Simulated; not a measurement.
# Calculations on CH7NSi and related structures

Part 1: Relaxation

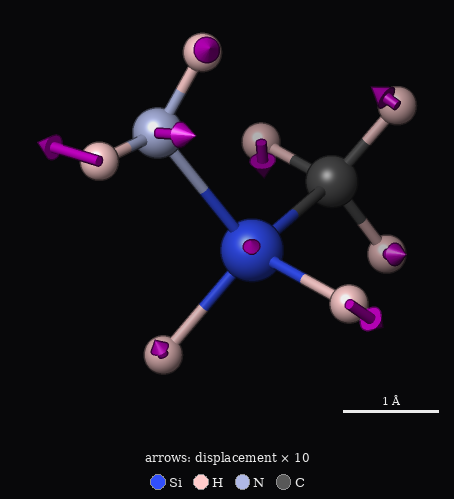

This is a relaxation of CH7NSi. The starting structure is drawn; purple arrows show the displacements, 10 times their true length. The two geometries are superimposed by the best rigid fit.

The picture is a ball-and-stick view, seen from a free direction.

It is one of the separated products of a reaction.

These are results of RKS PBE0-D4/def2-TZVP, not measurements.

Input
```yaml
crystal:
  periodic: [false, false, false]
  atoms:
    - {symbol: Si, position_ang: [0.290283, -1.067395, -0.435736]}
    - {symbol: H, position_ang: [1.269121, -2.168202, -0.687333]}
    - {symbol: H, position_ang: [-1.049153, -1.559975, -0.855645]}
    - {symbol: N, position_ang: [0.129574, -0.666545, 1.256953]}
    - {symbol: C, position_ang: [0.804139, 0.459517, -1.360644]}
    - {symbol: H, position_ang: [0.949142, -0.287121, 1.712164]}
    - {symbol: H, position_ang: [-0.272110, -1.376005, 1.854000]}
    - {symbol: H, position_ang: [0.090867, 1.266154, -1.175721]}
    - {symbol: H, position_ang: [1.795179, 0.794802, -1.042857]}
    - {symbol: H, position_ang: [0.849686, 0.261638, -2.434328]}
basis:
  gaussian: {orbitals: def2-TZVP}
hamiltonian: {xc: pbe0, dispersion: d4}
relax: {f_tol: 0.005, max_steps: 200}
```

Launched with:
```bash
dft run in.yaml --threads 4 --pin off --events-out ev --progress --plain --max-ram 9574MiB
```

> Atoms of which element are displaced furthest, and by how much?

Hydrogen: up to 0.090 Å, against 0.058 Å for nitrogen.

> Describe the change and its energy.

The largest move after the best rigid fit is that of H7, 0.090 Å. Largest moves by element: H 0.090 Å, N 0.058 Å, Si 0.019 Å, C 0.006 Å. Among the contacts that change: Si1–N4 1.747 → 1.724 Å, Si1–C5 1.858 → 1.864 Å. Among the angles between lasting bonds that change: Si1–N4–H6 116.6° → 119.7°, Si1–N4–H7 116.6° → 119.0°, H2–Si1–C5 109.9° → 107.9°. Over 7 accepted moves (9 points after the start) the energy falls by 0.30 kcal/mol. Largest force component: 0.61 eV/Å at the start, 0.00059 eV/Å at the end. The line search rejected the trial steps at points 3, 8 of the run, counted from 0. The forces were under the threshold at step 6 (counted from 0), but the run went on from there. The run took 34 s on 4 threads of Intel Xeon @ 2.50GHz, on a shared host.

Part 2: Relaxation

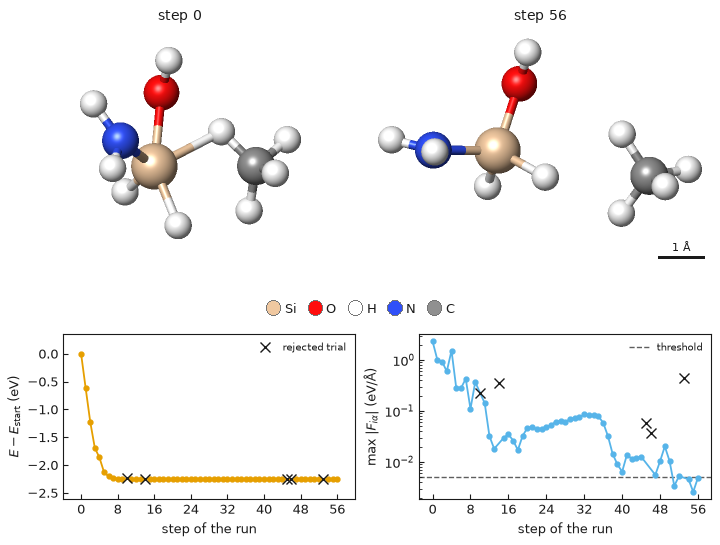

First and last geometry of a relaxation of CH₉NOSi (started from a transition state, displaced along its imaginary mode), with the history of the run. The picture is a ball-and-stick view, seen at a tilt.

Theory: RKS PBE0-D4/def2-TZVP.

Input
```yaml
crystal:
  periodic: [false, false, false]
  atoms:
    - {symbol: Si, position_ang: [-0.216931, -0.707710, 0.084568]}
    - {symbol: O, position_ang: [-1.353770, 0.554533, 0.562190]}
    - {symbol: H, position_ang: [1.101489, -1.253599, -0.519974]}
    - {symbol: H, position_ang: [-1.207543, -1.420888, -0.755487]}
    - {symbol: N, position_ang: [0.235840, -1.046408, 1.679053]}
    - {symbol: H, position_ang: [-0.346619, 0.967445, -0.572166]}
    - {symbol: C, position_ang: [0.417632, 1.025068, -1.321561]}
    - {symbol: H, position_ang: [-1.094154, 1.068222, 1.338513]}
    - {symbol: H, position_ang: [0.996827, -1.662685, 1.890601]}
    - {symbol: H, position_ang: [-0.436284, -0.945876, 2.417248]}
    - {symbol: H, position_ang: [0.053368, 1.985271, -1.669950]}
    - {symbol: H, position_ang: [1.448139, 1.119775, -0.964828]}
    - {symbol: H, position_ang: [0.401905, 0.316750, -2.168108]}
basis:
  gaussian: {orbitals: def2-TZVP}
hamiltonian: {xc: pbe0, dispersion: d4}
relax: {f_tol: 0.005, max_steps: 200}
```

Launched with:
```bash
dft run in.yaml --threads 4 --pin off --events-out ev --progress --plain --max-ram 9574MiB
```

> Did the run converge, and what did it change?

It converged. The largest move after the best rigid fit is that of H10, 1.59 Å. Largest moves by element: H 1.59 Å, N 1.06 Å, C 1.03 Å, Si 0.74 Å, O 0.67 Å. Some distances before and after: Si1–C7 2.320 → 3.859 Å, Si1–H6 1.804 → 3.316 Å, Si1–O2 1.765 → 1.651 Å, Si1–H3 1.550 → 1.487 Å. Bond angles that change, for instance: O2–Si1–H3 154.9° → 110.7°, O2–Si1–N5 93.5° → 116.0°, H6–C7–H11 91.9° → 109.8°. After 51 accepted moves (56 points after the start) the energy has fallen by 2.253 eV. Largest force component: 2.3 eV/Å at the start, 0.005 eV/Å at the end. The line search rejected the trial steps at points 10, 14, 45, 46, 53 of the run, counted from 0. The forces were under the threshold at step 51 (counted from 0), but the run went on from there. Cost: 5 min on 4 threads of Intel Xeon @ 2.50GHz, with other jobs on the host.

Part 3: Reaction

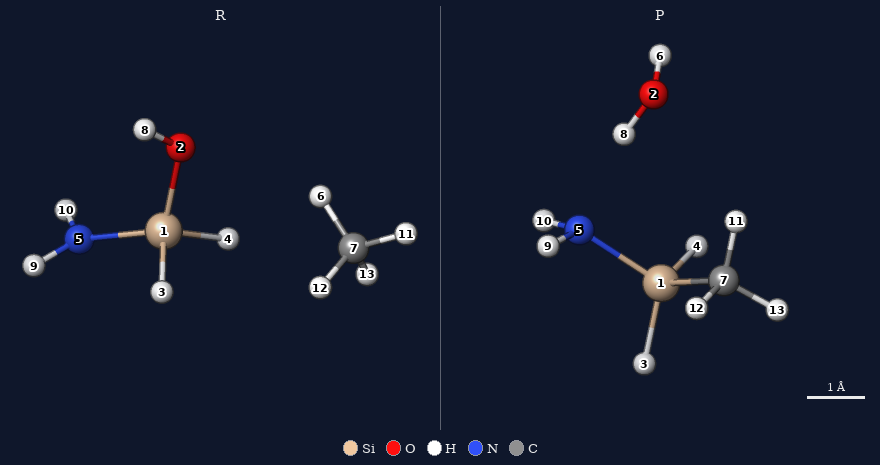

Reactant (R) and product (P) of one elementary step of CH9NOSi. Style: ball-and-stick. Shown at a tilt.

Stationary points at PBE0-D4/def2-TZVP, single-point energies with CCSD(T)/CBS, BLYP-D4, wB97M-V (def2-TZVPP where no basis is named). The energies are electronic, without zero-point or thermal terms, and both ends are the relaxed geometries reached downhill from the saddle, with any fragments still in contact. CCSD(T)/CBS stands for a frozen-core estimate: MP2 correlation extrapolated from def2-TZVPP and def2-QZVPP, CCSD(T) minus MP2 from the smaller set.

R:
```xyz
13

Si   -0.1363   -0.8144    0.8162
O    -0.9713    0.5760    1.1234
H     1.2957   -0.5196    0.5460
H    -0.8418   -1.3561   -0.3656
N    -0.1088   -1.9623    2.0767
H    -0.3255    1.6600   -1.3825
C     0.3379    1.5032   -2.2326
H    -0.6910    1.0954    1.8784
H     0.6834   -2.0769    2.6838
H    -0.9225   -2.4525    2.4064
H     0.2035    2.3056   -2.9577
H     1.3725    1.4936   -1.8901
H     0.1042    0.5479   -2.7022
```

P:
```xyz
13

Si    0.2948   -1.0571   -0.4573
O    -1.4629    1.7641    0.9771
H     1.2756   -2.1530   -0.7222
H    -1.0395   -1.5375   -0.9066
N     0.1121   -0.6966    1.2422
H    -2.4030    1.5947    1.0591
C     0.8227    0.4908   -1.3385
H    -1.0275    0.9145    1.1714
H     0.9259   -0.3294    1.7172
H    -0.2984   -1.4196    1.8167
H     0.1080    1.2938   -1.1437
H     1.8098    0.8169   -0.9996
H     0.8823    0.3186   -2.4159
```

> What is the transition state like, and how high is the barrier?

Counted by bonded pieces, R holds CH₄ + SiH₅NO and P holds CH₇NSi + H₂O. From R over the saddle to P, bonds form: Si1–C7 (3.86 → 2.18 → 1.86 Å), O2–H6 (2.81 → 1.23 → 0.96 Å). Bonds break: Si1–O2 (1.65 → 1.90 → 3.62 Å), H6–C7 (1.09 → 1.38 → 4.17 Å). The saddle has one imaginary mode, 1278i cm⁻¹. The end R keeps a soft imaginary mode of 26i cm⁻¹, so it isn't quite a minimum. With CCSD(T)/CBS the barrier is 286.4 kJ/mol from R and 196.6 kJ/mol from P, and P lies 89.7 kJ/mol above R.

```tsv
level	barrier from R (kJ/mol)	barrier from P (kJ/mol)	P less R (kJ/mol)
CCSD(T)/CBS	286.4	196.6	89.7
BLYP-D4	273.9	186.0	88.0
wB97M-V	277.6	188.5	89.2
```

Against CCSD(T)/CBS, wB97M-V comes closest on the barrier from R (−8.7 kJ/mol) and BLYP-D4 misses most (−12.4 kJ/mol).

Saddle geometry:

```xyz
13

Si   -0.1206   -0.7075   -0.0037
O    -1.3444    0.6597    0.5046
H     1.1451   -1.3198   -0.5347
H    -1.1952   -1.4118   -0.7454
N     0.2319   -1.0213    1.6494
H    -0.5682    1.0169   -0.3761
C     0.4493    0.9416   -1.3048
H    -1.0898    1.0882    1.3294
H     0.9861   -1.6472    1.8765
H    -0.4396   -0.9427    2.3949
H     0.0291    1.9133   -1.6065
H     1.4764    1.1144   -0.9848
H     0.4398    0.3160   -2.1987
```

The saddle point in the same view, with dashed sticks for the bonds that form or break:

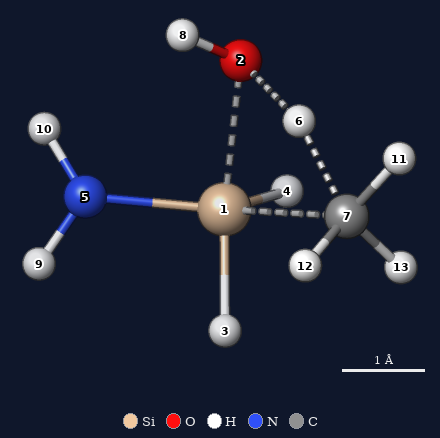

Limits of the set-up: the start holds two separate molecules, 2.8 Å apart at their closest, whose relative position is a soft coordinate.
